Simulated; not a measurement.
# Interface layers in NbN/MoS2/NbN, part 6 of 7

Aim: how does a layer inserted at one face change the conductance of NbN/MoS2/NbN? Both electrodes are NbN rock salt(111); the barrier is MoS2 2H layers (two layers in the relaxed core). In the first transport cell, after relaxation, the nearest pair of electrode and barrier is N–S at 3.30 Å, at a slant, too long for a bond, at the lower face and N–S at 3.30 Å, at a slant, too long for a bond, at the upper one. A gap without bonds adds to the barrier. Added layers are forced onto the same net, whatever their own spacing. All share a net of side 3.125 Å, which strains the lower electrode by +0.0 % and the barrier by -1.4 %, against typed lattice constants near PBE's. The first steps treat the bulk electrodes alone.

PBE+D3(BJ) DFT, plane waves, PAW files (the session's first sound run).

So far, transmission at the Fermi level (a spin, zone mean): step 4 (T(E) of the junction, inserted clean, atomic planes in the barrier 6) 4.8e-4; step 5 (conductance on a fine mesh, inserted clean, atomic planes in the barrier 6) 0.00599. Also channels of the lower lead: step 4 1.76; step 5 1.82.

### 8. Conductance on a fine mesh, inserted 1 monolayer of Mn at the left face, gap between the electrodes 14.72 Å

Level of this step: PBE DFT, plane waves, PAW files; ballistic transmission by layer matching between semi-infinite leads.

The conductance of the changed junction, on the mesh and energies of the first conductance run.

Contents of input.yaml:

```yaml
crystal:
  lattice:
    - [3.125, 0.0, 0.0]
    - [-1.5625, 2.7063293868, 0.0]
    - [0.0, 0.0, 63.4378132463]
  atoms:
    - { symbol: "N", position: [0.66666667, 0.33333333, 0.1103442827] }
    - { symbol: Nb, position: [0.0, 0.0, 0.1301060148] }
    - { symbol: "N", position: [0.33333333, 0.66666667, 0.1498677468] }
    - { symbol: Nb, position: [0.66666667, 0.33333333, 0.1696294789] }
    - { symbol: "N", position: [0.0, 0.0, 0.189391211] }
    - { symbol: Nb, position: [0.33333333, 0.66666667, 0.209152943] }
    - { symbol: "N", position: [0.66666667, 0.33333333, 0.2289146751] }
    - { symbol: Nb, position: [0.0, 0.0, 0.2486764072] }
    - { symbol: "N", position: [0.33333333, 0.66666667, 0.2684381392] }
    - { symbol: Nb, position: [0.66666667, 0.33333333, 0.2881998713] }
    - { symbol: "N", position: [0.0, 0.0, 0.3079616034] }
    - { symbol: Nb, position: [0.33333333, 0.66666667, 0.3277233354] }
    - { symbol: "N", position: [0.66666667, 0.33333333, 0.3474850675] }
    - { symbol: Nb, position: [0.0, 0.0, 0.3672467996] }
    - { symbol: "N", position: [0.33333333, 0.66666667, 0.3861177113] }
    - { symbol: Mn, position: [0.66666667, 0.33333333, 0.4049907688], spin: 3.5 }
    - { symbol: S, position: [0.0, 0.0, 0.4294179597] }
    - { symbol: Mo, position: [0.66666667, 0.33333333, 0.4553637473] }
    - { symbol: S, position: [0.0, 0.0, 0.480146821] }
    - { symbol: S, position: [0.66666667, 0.33333333, 0.5254457195] }
    - { symbol: Mo, position: [0.0, 0.0, 0.5502261952] }
    - { symbol: S, position: [0.66666667, 0.33333333, 0.5750492879] }
    - { symbol: "N", position: [0.0, 0.0, 0.6181878142] }
    - { symbol: Nb, position: [0.33333333, 0.66666667, 0.6327532004] }
    - { symbol: "N", position: [0.66666667, 0.33333333, 0.6525149325] }
    - { symbol: Nb, position: [0.0, 0.0, 0.6722766646] }
    - { symbol: "N", position: [0.33333333, 0.66666667, 0.6920383966] }
    - { symbol: Nb, position: [0.66666667, 0.33333333, 0.7118001287] }
    - { symbol: "N", position: [0.0, 0.0, 0.7315618608] }
    - { symbol: Nb, position: [0.33333333, 0.66666667, 0.7513235928] }
    - { symbol: "N", position: [0.66666667, 0.33333333, 0.7710853249] }
    - { symbol: Nb, position: [0.0, 0.0, 0.790847057] }
    - { symbol: "N", position: [0.33333333, 0.66666667, 0.810608789] }
    - { symbol: Nb, position: [0.66666667, 0.33333333, 0.8303705211] }
    - { symbol: "N", position: [0.0, 0.0, 0.8501322532] }
    - { symbol: Nb, position: [0.33333333, 0.66666667, 0.8698939852] }
    - { symbol: "N", position: [0.66666667, 0.33333333, 0.8896557173] }
magnetization:
  spin_polarized: true
kpoints:
  mp_grid: { grid: [12, 12, 1] }
scf:
  occupations: { method: fermi_dirac, width: 0.1 }
  max_iter: 150
hamiltonian:
  xc: pbe
output:
  transmission:
    kmesh: [30, 30]
    e_range: [-0.26, 0.27]
    de: 0.0375
    leads: [[6, 8], [29, 31]]
```

The run is started by

```console
> dft run input.yaml --threads 8 --pin off --max-ram 24576MiB --backend cpu --events-out ev --progress --plain --runs-dir out
```

Numbers of over 12 decimals in the logs are rounded to 6 here.

What it wrote:

```text
[...]
Crystal: 37 atoms, lattice volume = 536.511 Å³
Basis set: ecut = 420 eV, 10401 PW (Γ)
Bands: 204, of which v1, the nominal top of the filled ones, is band 165 counted from 1 (164 counted from 0)
Symmetry: 6 space group operations
[...]
k-points: 19 of 144 (time reversal used)
[...]
Starting moments: Σ|m| = 3.5 μB on 1 of 37 sites
[...]
SCF iter   1: F=—  HF=-87381.875321 eV  |F-HF|=—  |Δ(HF+E_count)|=         —  Δρ=8.89e-2 (↑8.89e-2 ↓8.89e-2)  dr2=3.33e2  dr2_m=1.72e-1  M=3.793 μB ∫|m|=3.966 μB  β_m=0.30  ethr=3.10e-3  ⟨swp⟩=8.6  Hψ=38316  notcnv=0  defer=2
[...]
SCF iter  16: F=-87324.398730 eV  HF=-87324.398730 eV  |F-HF|=3.01e-8  |Δ(HF+E_count)|=  4.51e-10  Δρ=9.28e-7 (↑7.32e-7 ↓9.28e-7)  dr2=3.38e-8  dr2_m=2.79e-9  M=3.243 μB ∫|m|=3.598 μB  ethr=3.04e-11  ⟨swp⟩=9.2  Hψ=29835  notcnv=0
SCF 1 converged in 16 iterations: F = -87324.398730 eV  dr2 = 3.38e-8
[...]
transmission: 1060 of 10556 steps passed
transmission: 2112 of 10556 steps passed
[...]
transmission: 10556 of 10556 steps passed
SCF converged after 16 iterations
Magnetization: 3.2431 μB (166.1216 up, 162.8784 down)
Absolute magnetization: 3.6060 μB (∫|ρ↑−ρ↓|, with the PAW one-centre terms)
[...]
Per-site moments (μB) at R_I (Å): [(-0.00165433, 0.906264), (0.00169426, 0.906264), (0.00112946, 0.906264), (0.00380752, 0.906264), (0.000958685, 0.906264), (0.000343119, 0.906264), (-1.9831273542865724e-5, 0.906264), (-0.00066788, 0.906264), (0.00214674, 0.906264), (0.013521, 0.906264), (0.00353764, 0.906264), (-0.00530776, 0.906264), (-0.00671074, 0.906264), (-0.012256, 0.893167), (0.070259, 0.893167), (2.906535, 0 [...]
Free energy (F): -87324.398730 eV
[...]
Internal energy: -87323.892439 eV  (E = F + TS)
E sigma→0 (E₀):  -87324.145585 eV
Entropy (-TS):   -0.506291 eV (-13.684 meV/atom)
Fermi energy:    12.702763 eV
[...]
--- Band table (eV; the first three rows and the last of 38) ---
  k-point 0 ↑: bands = [... 161 lower, 11.4065, 11.4065, 11.4752, 11.6630, 11.7677, 11.8478, 11.8478, 11.9155, ... 35 higher]
  k-point 1 ↑: bands = [... 161 lower, 11.6330, 11.6624, 11.7088, 11.8090, 11.9008, 11.9609, 12.0239, 12.0664, ... 35 higher]
  k-point 2 ↑: bands = [... 161 lower, 11.8177, 11.8456, 11.9912, 12.0104, 12.0487, 12.0646, 12.4290, 12.4990, ... 35 higher]
  k-point 18 ↓: bands = [... 161 lower, 12.6850, 12.7166, 12.8315, 13.0875, 13.1214, 13.1344, 13.2721, 13.2827, ... 35 higher]
--- Transmission ---
  basis      : 73 plane waves across, 58 finite elements along
  points     : 91, standing for a mesh of 30 x 30
[...]
filled         : 17.4 meV under the level at which it is neutral
    channels       : 1.842222e0 up, 1.842222e0 down
[...]
slowest decay  : 0.0054 /Å at (0.2667, 0.1667)
[...]
filled         : 18.8 meV under the level at which it is neutral
    channels       : 1.842222e0 up, 1.842222e0 down
[...]
slowest decay  : 0.0050 /Å at (0.2667, 0.1667)
  junction   : crystal 0 to crystal 1, 15.66 to 47.55 Å
    transmission   : 4.036536e-4 up, 9.903251e-4 down
[...]
resistance     : 1.4578e0 Ω µm² beyond half of each lead's own
```

Elapsed: 6.9 min, on 8 threads of Arm Neoverse V2, shared host; peak memory 5.9 GiB.

Numbers from this step:

```yaml
transmission_at_the_fermi_level_spin_up: 4.04e-4
transmission_at_the_fermi_level_spin_down: 9.90e-4
ballistic_conductance_of_the_lower_lead: 1.68e15 S/m²
junction_conductance: 6.86e11 S/m²
error_estimates_by_source_in_the_log_s_order: 0.9, 69.6, 9, 100.4, 0.9 %
resistance_area_product_beyond_the_leads: 1.458 Ω um²
```

Each spin. Table of transmission, zone mean by energy, zero at the Fermi level:

```
energy (eV)  transmission, up  transmission, down
     -0.260            3.9e-4             0.00177
     -0.223            5.1e-4             0.00180
     -0.185            5.2e-4             0.00177
     -0.147            5.2e-4             0.00160
     -0.110            4.9e-4             0.00142
     -0.072            4.5e-4             0.00112
     -0.035            4.0e-4             0.00103
      0.003            4.0e-4              9.9e-4
      0.040            4.1e-4             0.00113
      0.077            5.2e-4              9.8e-4
      0.115            7.7e-4              9.6e-4
      0.152           0.00101             0.00120
      0.190           0.00163             0.00134
      0.228           0.00266             0.00137
      0.265           0.00471             0.00173
```

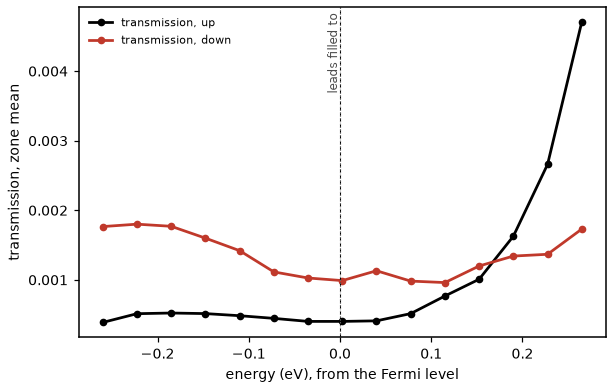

Transmission, zone mean, plotted against energy.

Each spin. The open channels, zone mean by energy, zero at the Fermi level:

```
energy (eV)  lower lead, up  upper lead, up  lower lead, down  upper lead, down
     -0.260            1.82            1.82              1.82              1.82
     -0.223            1.87            1.85              1.87              1.85
     -0.185            1.88            1.87              1.87              1.87
     -0.147            1.89            1.89              1.89              1.89
     -0.110            1.94            1.93              1.94              1.93
     -0.072            1.83            1.83              1.83              1.83
     -0.035            1.80            1.79              1.80              1.79
      0.003            1.84            1.84              1.84              1.84
      0.040            1.85            1.84              1.85              1.84
      0.077            1.84            1.84              1.84              1.84
      0.115            1.80            1.80              1.80              1.80
      0.152            1.88            1.88              1.87              1.88
      0.190            1.88            1.88              1.88              1.88
      0.228            1.89            1.89              1.89              1.89
      0.265            1.96            1.96              1.96              1.96
```

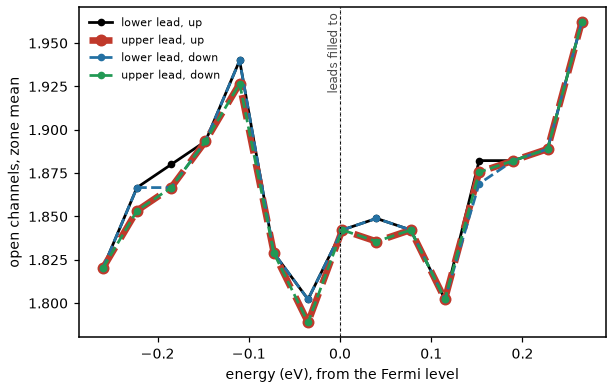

Open channels, zone mean against energy.

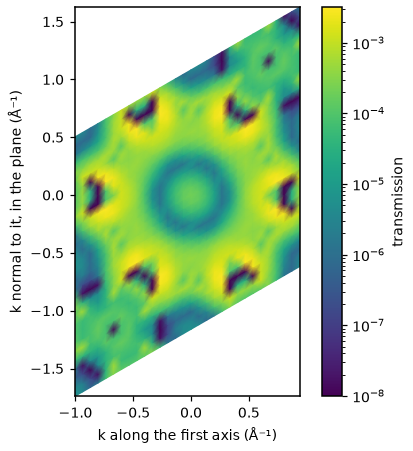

Transmission over k1 and k2. At 0.0025 eV from the Fermi level, spin up; zeros and values more than six decades under the largest are shown at that floor.

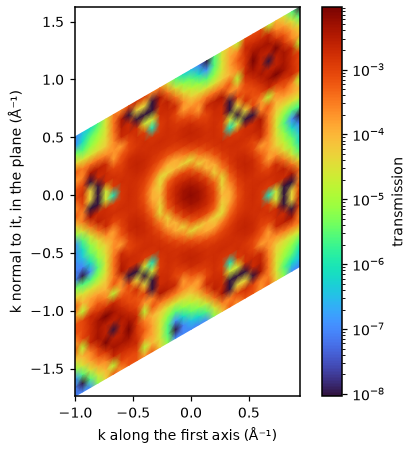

Transmission over k1 and k2. At 0.0025 eV from the Fermi level, spin dn; zeros and values more than six decades under the largest are shown at that floor.

G = 6.9e11 S/m² (1/G = 1.46 Ω µm²), 0.22 times the clean junction. The largest error estimate is 100 %, from the leads' potential steps. In the worse lead the potential repeats within 68 meV, which the program flags as too much for a lead, so G carries that doubt.

### 9. Relaxation, 15 atoms, spin none, start network

This step: PBE+D3(BJ) DFT, plane waves, PAW files.

System of this step: NbN/1 monolayer of Mg/MoS2/NbN. The cell holds 15 atoms: 4 Nb, 4 N, 1 Mg, 4 S and 2 Mo. Cell: a = 3.125 Å, b = 3.125 Å, c = 39.957 Å, α = 90.0°, β = 90.0°, γ = 120.0°. Vacuum lies along c.

The new interface needs a relaxation of its own, since bond lengths at the faces set the dipole and the overlap. A short slab in vacuum serves: only the barrier and the layers next to it are taken over, and later cells can add or drop layers in the barrier's middle. The dipole correction removes the field that unlike faces would set up across the vacuum. Dispersion is added because the sheets are held by van der Waals forces.

Contents of input.yaml:

```yaml
crystal:
  lattice:
    - [3.125, 0.0, 0.0]
    - [-1.5625, 2.7063293868, 0.0]
    - [0.0, 0.0, 39.9570623203]
  atoms:
    - { symbol: Nb, position: [0.33333333, 0.66666667, 0.2002149191] }
    - { symbol: "N", position: [0.66666667, 0.33333333, 0.232150746] }
    - { symbol: Nb, position: [0.0, 0.0, 0.2640865729] }
    - { symbol: "N", position: [0.33333333, 0.66666667, 0.2960223998] }
    - { symbol: Mg, position: [0.66666667, 0.33333333, 0.3261970747] }
    - { symbol: S, position: [0.0, 0.0, 0.3987749829] }
    - { symbol: Mo, position: [0.66666667, 0.33333333, 0.4378168921] }
    - { symbol: S, position: [0.0, 0.0, 0.4768588013] }
    - { symbol: S, position: [0.66666667, 0.33333333, 0.5533158736] }
    - { symbol: Mo, position: [0.0, 0.0, 0.5923577828] }
    - { symbol: S, position: [0.66666667, 0.33333333, 0.631399692] }
    - { symbol: "N", position: [0.0, 0.0, 0.7039776002] }
    - { symbol: Nb, position: [0.33333333, 0.66666667, 0.7359134271] }
    - { symbol: "N", position: [0.66666667, 0.33333333, 0.767849254] }
    - { symbol: Nb, position: [0.0, 0.0, 0.7997850809] }
kpoints:
  mp_grid: { grid: [8, 8, 1] }
scf:
  occupations: { method: fermi_dirac, width: 0.1 }
  max_iter: 150
hamiltonian:
  xc: pbe
  dispersion: d3bj
efield:
  axis: 3
  dipole_correction: true
relax:
  f_tol: 0.04
  max_steps: 60
output:
  forces: true
```

What it wrote:

```text
[...]
Crystal: 15 atoms, lattice volume = 337.928 Å³
Basis set: ecut = 420 eV, 6553 PW (Γ), exchange–correlation on 48×48×540 points (8 copies of the dense FFT grid, shifted against one another)
Bands: 82, of which v1, the nominal top of the filled ones, is band 67 counted from 1 (66 counted from 0)
Symmetry: 6 space group operations
[...]
- { symbol: Mo, position: [-5.50022799042521e-17, 1.480297370992099e-17, 0.585612] }
    - { symbol: S, position: [0.666667, 0.333333, 0.625029] }
    - { symbol: N, position: [-5.673801124607314e-17, 1.480297370992112e-17, 0.693564] }
    - { symbol: Nb, position: [0.333333, 0.666667, 0.716702] }
    - { symbol: N, position: [0.666667, 0.333333, 0.751014] }
    - { symbol: Nb, position: [-6.084656980164384e-17, 1.4802973709921157e-17, 0.780689] }
[key lines of the parts left out:]
SCF converged after 9 iterations
Free energy (F): -35204.975356 eV
Fermi energy:    7.245338 eV
Dipole field:    D = -0.002546 V/Å  (p = -0.004755 e·Å, saw-weighted, corrected)
Work function:   Φ+ = 4.7981 eV   Φ− = 4.6964 eV
```

The job ended after 43 s (8 threads; peak memory 1.4 GiB).

Relaxation path:

```
step  energy less that of the first step (eV)  largest force component (eV/Å)
   1                                   0.0000                          4.1906
   2                                  -1.0658                          1.3644
   3                                  -1.2731                          0.8765
   4                                  -1.4971                          0.6893
   5                                  -1.6538                          0.2630
   6                                  -1.6901                          0.3763
   7                                  -1.7407                          0.1201
   8                                  -1.7589                          0.0650
   9                                  -1.7447                          0.1960
  10                                  -1.7642                          0.0467
  11                                  -1.7652                          0.0146
```

Relaxation step 9 was tried and not accepted.

Forces are held to the 6 operations that the run works with; a distortion that breaks them can't arise in this run.

The atoms that moved most (Å):

```
atom     dx     dy      dz  length
 Nb1  0.000  0.000   1.000   1.000
  N4  0.000  0.000   0.778   0.778
Nb13  0.000  0.000  -0.768   0.768
Nb15  0.000  0.000  -0.763   0.763
  N2  0.000  0.000   0.747   0.747
 Nb3  0.000  0.000   0.736   0.736
 Mg5  0.000  0.000   0.719   0.719
 N14  0.000  0.000  -0.673   0.673
```

The largest force component on a free atom ends at 0.015 eV/Å. At one or more of this run's solves the program warned of density in the dipole ramp over its bound, where dipole, forces and levels can be off.

### 10. Transmission over a wide range of energy, inserted 1 monolayer of Mg at the left face, gap between the electrodes 15.11 Å

This step: PBE DFT, plane waves, PAW files; ballistic transmission by layer matching between semi-infinite leads.

System of this step: NbN/1 monolayer of Mg/MoS2/NbN. The cell holds 37 atoms: 16 N, 14 Nb, 1 Mg, 4 S and 2 Mo. Cell: a = 3.125 Å, b = 3.125 Å, c = 63.944 Å, α = 90.0°, β = 90.0°, γ = 120.0°. Regions: left electrode, 15 atoms (8 N and 7 Nb); barrier, 7 atoms (1 Mg, 4 S and 2 Mo); right electrode, 15 atoms (8 N and 7 Nb). Vacuum lies along c.

A wide window again for the changed junction, to set beside the clean one.

Contents of input.yaml:

```yaml
crystal:
  lattice:
    - [3.125, 0.0, 0.0]
    - [-1.5625, 2.7063293868, 0.0]
    - [0.0, 0.0, 63.9436008286]
  atoms:
    - { symbol: "N", position: [0.66666667, 0.33333333, 0.1094714703] }
    - { symbol: Nb, position: [0.0, 0.0, 0.129076889] }
    - { symbol: "N", position: [0.33333333, 0.66666667, 0.1486823077] }
    - { symbol: Nb, position: [0.66666667, 0.33333333, 0.1682877264] }
    - { symbol: "N", position: [0.0, 0.0, 0.1878931452] }
    - { symbol: Nb, position: [0.33333333, 0.66666667, 0.2074985639] }
    - { symbol: "N", position: [0.66666667, 0.33333333, 0.2271039826] }
    - { symbol: Nb, position: [0.0, 0.0, 0.2467094013] }
    - { symbol: "N", position: [0.33333333, 0.66666667, 0.26631482] }
    - { symbol: Nb, position: [0.66666667, 0.33333333, 0.2859202387] }
    - { symbol: "N", position: [0.0, 0.0, 0.3055256574] }
    - { symbol: Nb, position: [0.33333333, 0.66666667, 0.3251310761] }
    - { symbol: "N", position: [0.66666667, 0.33333333, 0.3447364948] }
    - { symbol: Nb, position: [0.0, 0.0, 0.3643419136] }
    - { symbol: "N", position: [0.33333333, 0.66666667, 0.3849554933] }
    - { symbol: Mg, position: [0.66666667, 0.33333333, 0.402879286] }
    - { symbol: S, position: [0.0, 0.0, 0.4327567194] }
    - { symbol: Mo, position: [0.66666667, 0.33333333, 0.4590774438] }
    - { symbol: S, position: [0.0, 0.0, 0.4836531277] }
    - { symbol: S, position: [0.66666667, 0.33333333, 0.5291519511] }
    - { symbol: Mo, position: [0.0, 0.0, 0.5537426371] }
    - { symbol: S, position: [0.66666667, 0.33333333, 0.5783731198] }
    - { symbol: "N", position: [0.0, 0.0, 0.6211994343] }
    - { symbol: Nb, position: [0.33333333, 0.66666667, 0.6356580864] }
    - { symbol: "N", position: [0.66666667, 0.33333333, 0.6552635052] }
    - { symbol: Nb, position: [0.0, 0.0, 0.6748689239] }
    - { symbol: "N", position: [0.33333333, 0.66666667, 0.6944743426] }
    - { symbol: Nb, position: [0.66666667, 0.33333333, 0.7140797613] }
    - { symbol: "N", position: [0.0, 0.0, 0.73368518] }
    - { symbol: Nb, position: [0.33333333, 0.66666667, 0.7532905987] }
    - { symbol: "N", position: [0.66666667, 0.33333333, 0.7728960174] }
    - { symbol: Nb, position: [0.0, 0.0, 0.7925014361] }
    - { symbol: "N", position: [0.33333333, 0.66666667, 0.8121068548] }
    - { symbol: Nb, position: [0.66666667, 0.33333333, 0.8317122736] }
    - { symbol: "N", position: [0.0, 0.0, 0.8513176923] }
    - { symbol: Nb, position: [0.33333333, 0.66666667, 0.870923111] }
    - { symbol: "N", position: [0.66666667, 0.33333333, 0.8905285297] }
kpoints:
  mp_grid: { grid: [12, 12, 1] }
scf:
  occupations: { method: fermi_dirac, width: 0.1 }
  max_iter: 150
hamiltonian:
  xc: pbe
output:
  transmission:
    kmesh: [12, 12]
    e_range: [-3, 3]
    de: 0.1
    leads: [[6, 8], [29, 31]]
  dos: { projected: true, e_range: [-6, 5], de: 0.05 }
  write_potential: true
  write_density: true
  volumetric_format: npy
```

What it wrote:

```text
[...]
Crystal: 37 atoms, lattice volume = 540.789 Å³
Basis set: ecut = 420 eV, 10473 PW (Γ)
Bands: 199, of which v1, the nominal top of the filled ones, is band 162 counted from 1 (161 counted from 0)
Symmetry: 6 space group operations
[...]
k-points: 19 of 144 (time reversal used)
[...]
--- Transmission ---
  basis      : 73 plane waves across, 68 finite elements along
  points     : 19, standing for a mesh of 12 x 12
[...]
channels       : 1.763889e0 a spin
[...]
slowest decay  : 0.0259 /Å at (0.3333, 0.3333)
[...]
channels       : 1.763889e0 a spin
[...]
slowest decay  : 0.0261 /Å at (0.3333, 0.3333)
  junction   : crystal 0 to crystal 1, 15.66 to 48.05 Å
    transmission   : 9.913647e-4 a spin
[...]
[key lines of the parts left out:]
SCF converged after 11 iterations
Free energy (F): -85350.966155 eV
Fermi energy:    12.439898 eV
```

Run time: 1.7 min. Hardware: 8 threads; peak memory 5.2 GiB.

[end of part 6 of 7]

[Logs are printed without paths, hosts, clocks, repeated set-up lines and the standing remarks that a program may print on its own settings, such as how far it seeks lower states.]

[Hosts, paths, dates, database ids (printed as entryN), source tags and the programs' standing remarks are cut or masked in the printed files.]
